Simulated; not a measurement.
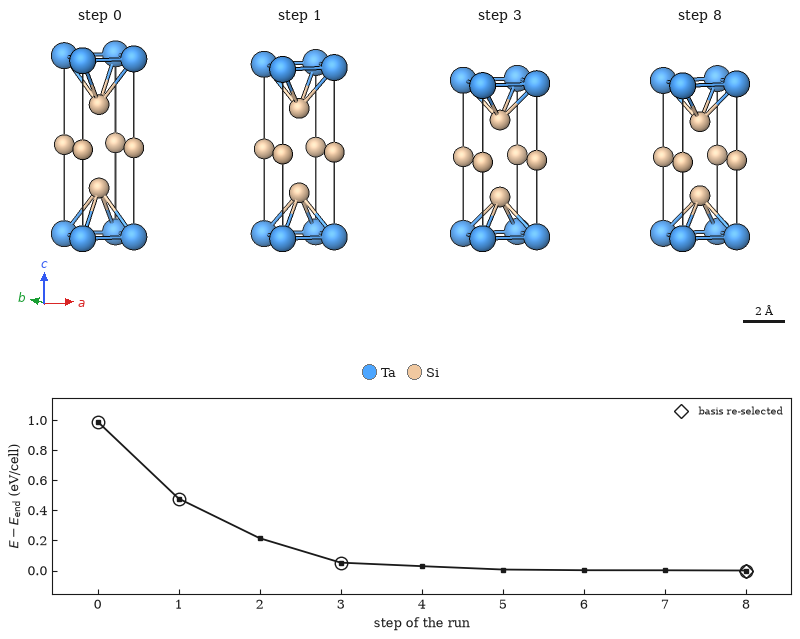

Frames of a relaxation of crystalline TaSi₃ (a generated structure, set up in P4/mmm) (coarse preliminary run), marked on the history of the run. A ball-and-stick model of the cell of the calculation, seen from a free direction.

Method: DFT PBE, scalar-relativistic, plane waves, PAW. (plane-wave cutoff 420 eV; k-point mesh 6 × 6 × 2; occupations gaussian; smearing width 0.1 eV; no spin polarisation; cell and atoms relaxed; force threshold 0.04 eV/Å; at most 70 steps)

Question: What happens along the run?

Answer: The largest moves relative to the cell, 0.057 Å, are those of Si atoms. Ta stays in place. The drawn cell changes as follows: a = b 2.671 → 2.819 Å (+5.5 %), c 8.792 → 7.552 Å (−14.1 %); the volume changes by −4.4 %. Near-neighbour distances that change, for instance: Si–Ta 3.004 → 2.788 Å, Ta–Ta 2.671 → 2.819 Å. Bond angles that change, for instance: Ta–Si–Ta 77.9° → 91.3°. The space group stays P4/mmm (No. 123). After 7 accepted moves (8 points after the start) the energy has fallen by 0.991 eV per cell of the calculation. Largest force component: 1.1 eV/Å at the start, 0.00069 eV/Å at the end. The pressure goes from −2.08 to −0.08 GPa. At 1 point the geometry stayed and the basis and grid were re-selected for the new cell (energy shift of 1.5 meV per cell of the calculation at most each time). Cost: 9.1 s on 1 thread of Intel(R) Xeon(R) 6975P-C (Granite Rapids), with other jobs on the host, peak memory 0.38 GiB. Energy changes below include the shifts from bases selected anew. From step 0 to 1: Si atoms move most (0.13 Å), volume −3.2 %, energy −0.512 eV per cell of the calculation. From step 1 to 3: Si atoms move most (0.02 Å), volume −0.7 %, energy −0.427 eV per cell of the calculation. From step 3 to 8: Si atoms move most (0.07 Å), volume −0.5 %, energy −52.3 meV per cell of the calculation.

Limits of the set-up: the k-point mesh may be coarse for a cell with partly filled bands.
